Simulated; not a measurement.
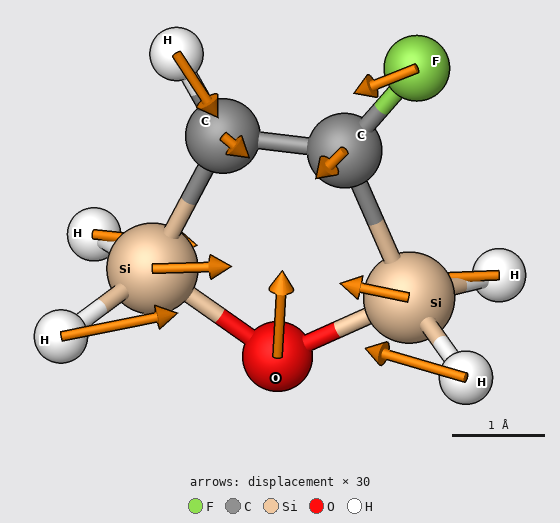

A relaxation of C₂H₅FOSi₂. The starting structure is drawn; orange arrows show the displacements, magnified 30 times. The two geometries are superimposed by the best rigid fit.

A ball-and-stick model, seen from a free direction.

The start comes from PBE-D4/def2-SVP.

Method: RKS PBE0-D4/def2-TZVP.

Input
```yaml
crystal:
  periodic: [false, false, false]
  atoms:
    - {symbol: F, position_ang: [2.301738, -0.783088, -0.968456]}
    - {symbol: C, position_ang: [1.126846, -0.400458, -0.426091]}
    - {symbol: C, position_ang: [0.779029, -0.664584, 0.855439]}
    - {symbol: Si, position_ang: [-0.923710, 0.019012, 1.258195]}
    - {symbol: O, position_ang: [-1.339528, 0.720935, -0.234196]}
    - {symbol: Si, position_ang: [-0.169289, 0.564690, -1.440310]}
    - {symbol: H, position_ang: [1.458270, -1.217626, 1.527504]}
    - {symbol: H, position_ang: [-0.905425, 1.062502, 2.339618]}
    - {symbol: H, position_ang: [-1.918499, -1.043888, 1.631370]}
    - {symbol: H, position_ang: [-0.680231, -0.213960, -2.617541]}
    - {symbol: H, position_ang: [0.336099, 1.899567, -1.905033]}
basis:
  gaussian: {orbitals: def2-TZVP}
hamiltonian: {xc: pbe0, dispersion: d4}
relax: {f_tol: 0.005, max_steps: 150}
```

Command:
```bash
dft run in.yaml --threads 4 --pin off --events-out ev --progress --plain --max-ram 10444MiB
```

Q: What did the optimiser do to the structure, and how much energy did it gain?

A: The largest moves after the best rigid fit, 0.044 Å, are those of H8 and H9. By element the largest moves are H 0.044 Å, O 0.036 Å, Si 0.030 Å, F 0.027 Å, C 0.017 Å. Among the contacts that change: Si4–O5 1.701 → 1.659 Å, O5–Si6 1.688 → 1.648 Å, C2–Si6 1.908 → 1.887 Å, C2–C3 1.354 → 1.333 Å. Over 5 accepted moves (6 points after the start) the energy falls by 2.09 kcal/mol. Largest force component: 1 eV/Å at the start, 0.0037 eV/Å at the end. The line search rejected the trial step at point 5 of the run, counted from 0. Cost: 29 s on 4 threads of Arm Neoverse V2, on a shared host.
